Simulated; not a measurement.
A series of calculations on C$_{2}$H$_{6}$BF

### Relaxation

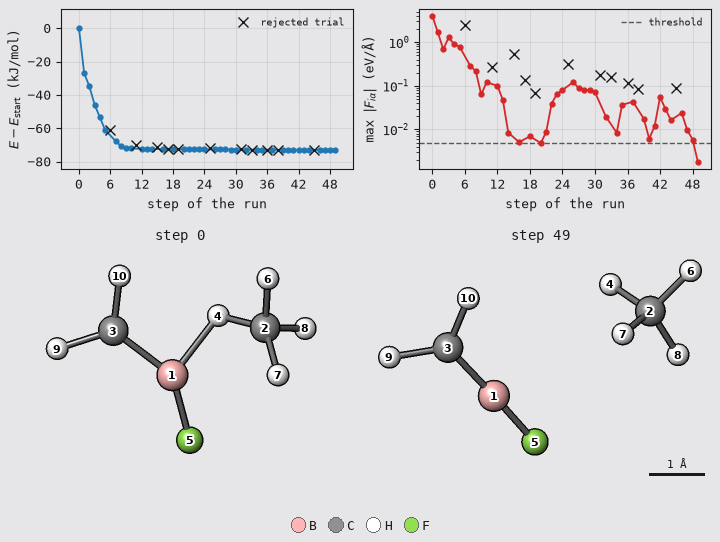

First and last geometry of a relaxation of C$_{2}$H$_{6}$BF (started from a transition state, displaced along its imaginary mode), with the history of the run. A ball-and-stick model, seen at a tilt.

Level of theory: RKS PBE0-D4/def2-TZVP. (force threshold 0.005 eV/Å; at most 200 steps)

Did the run converge, and what did it change?

Answer. It converged. The largest move after the best rigid fit is that of H6, 1.18 Å. Largest moves by element: H 1.18 Å, B 0.84 Å, C 0.56 Å, F 0.43 Å. Among the contacts that change: B1–H4 1.415 → 2.949 Å, B1–C2 1.912 → 3.287 Å, B1–F5 1.342 → 1.282 Å, C2–H4 1.030 → 1.091 Å. Bonds break, among them: B1–H4 (1.42 → 2.95 Å). Bond angles that change, for instance: C3–B1–F5 143.2° → 178.4°, H4–C2–H7 130.1° → 110.0°, H4–C2–H6 98.9° → 109.0°. The energy falls by 73.0 kJ/mol in 38 accepted moves (49 points after the start). The largest force component goes from 4 to 0.0018 eV/Å. The line search rejected the trial steps at points 6, 11, 15, 17, 19, 25, 31, 33 and more of the run, counted from 0. The forces were under the threshold at step 20 (counted from 0), but the run went on from there. The run took 72 s on 4 threads of Arm Neoverse V1, on a shared host.

### Relaxation

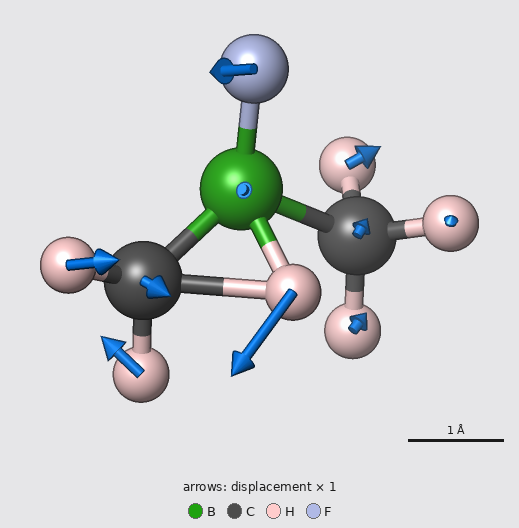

This is a relaxation of C2H6BF (started from a transition state, displaced along its imaginary mode). The starting structure is drawn; blue arrows show the displacements, at their true length. The two geometries are superimposed by the best rigid fit.

The picture is a ball-and-stick view, seen at a tilt.

Level of theory: RKS PBE0-D4/def2-TZVP. Set-up: force threshold 0.005 eV/Å; at most 200 steps.

Q: Which element moves most?

A: Hydrogen: up to 1.18 Å, against 0.71 Å for fluorine.

Q: Describe the change and its energy.

A: The energy falls by 262.1 kJ/mol in 31 accepted moves (38 points after the start). Largest force component: 1.6 eV/Å at the start, 0.0043 eV/Å at the end. The line search rejected the trial steps at points 16, 17, 20, 23, 24, 27, 33 of the run, counted from 0. The forces were under the threshold at step 14 (counted from 0), but the run went on from there. An H atom moves most after the best rigid fit: 1.18 Å. By element the largest moves are H 1.18 Å, F 0.71 Å, C 0.39 Å, B 0.18 Å. Among the contacts that change: B–H 1.314 → 2.226 Å, C–H 1.582 → 1.092 Å, B–C 1.472 → 1.563 Å, B–C 1.626 → 1.563 Å. Bond angles that change, for instance: B–C–H 98.7° → 113.0°, B–C–H 126.8° → 113.0°, B–C–H 119.3° → 107.9°. Among other motions, groups turn about B–C by about 30°.

### Reaction

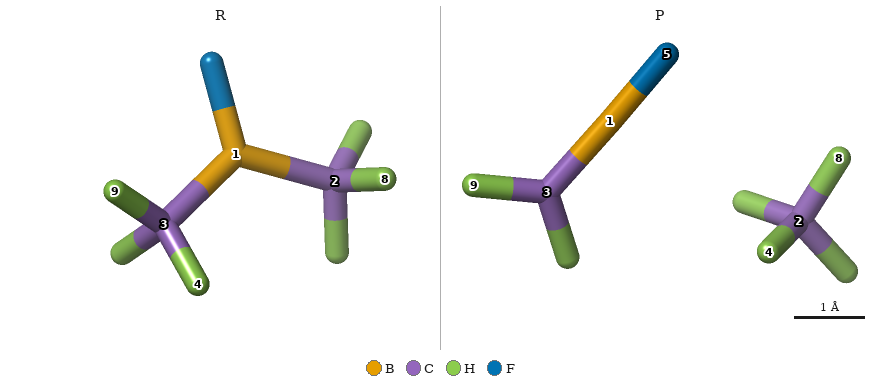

Reactant (R) and product (P) of one elementary step of C₂H₆BF. A stick model, seen at a tilt.

Stationary points at PBE0-D4/def2-TZVP, single-point energies with CCSD(T)/CBS (def2-TZVPP where no basis is named). The energies are electronic, without zero-point or thermal terms, and both ends are the minima reached downhill from the saddle, with any fragments still in contact. CCSD(T)/CBS stands for a frozen-core estimate: MP2 correlation extrapolated from def2-TZVPP and def2-QZVPP, CCSD(T) minus MP2 from the smaller set.

### What is the transition state like, and how high is the barrier?

Counted by bonded pieces, R holds C₂H₆BF and P holds CH₂BF + CH₄. From R over the saddle to P, a bond forms: C–H (2.96 → 1.37 → 1.09 Å). Bonds break: B–C (1.56 → 1.77 → 3.29 Å), C–H (1.09 → 1.81 → 3.28 Å). The saddle has one imaginary mode, 1002i cm⁻¹. With CCSD(T)/CBS the barrier is 323.0 kJ/mol from R and 85.7 kJ/mol from P, and P lies 237.3 kJ/mol above R.

The saddle point in the same view, with dashed sticks for the bonds that form or break:

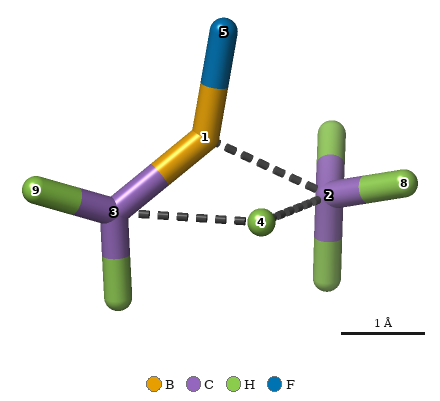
